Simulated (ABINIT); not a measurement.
# How the atoms of BeH₂ vibrate

BeH₂, trigonal, space group P3̄m1 (No. 164), with a = 2.289 Å and c = 3.922 Å. Drawn is one of the zone-centre modes. The arrows give direction and relative size of each atom's displacement. Modes computed with LDA in ABINIT (a plane-wave cutoff of 1034 eV and 9 × 9 × 6 k-points), at the computed lattice constants.

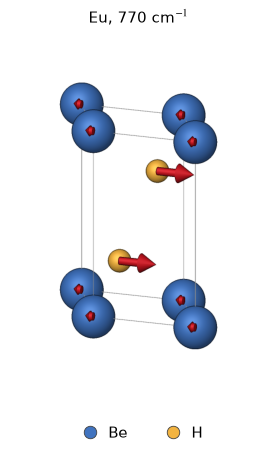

The Eu mode at 770 cm⁻¹ is twofold, so the motion can also point elsewhere; in it H has 82 % of the kinetic energy.

The structure was drawn up for calculations; no measured crystal of this kind stands behind it.

Wall times in the study that this comes from, which may hold more runs than are used here (ABINIT, LDA, BeH2, 3 atoms, k-mesh 9×9×6, cutoff 38 Ha), on shared hosts:

| run | hardware | wall time |
| --- | --- | --- |
| single point | 4 MPI ranks of Arm Neoverse V1 | 3.7 s |
| zone-centre linear response | 4 MPI ranks of Arm Neoverse V1 | 47 s |
| zone-centre analysis | 1 thread of Arm Neoverse V1 | 0.5 s |

Each time is that of one step. Some steps read the files of earlier runs, which need not all be listed here.
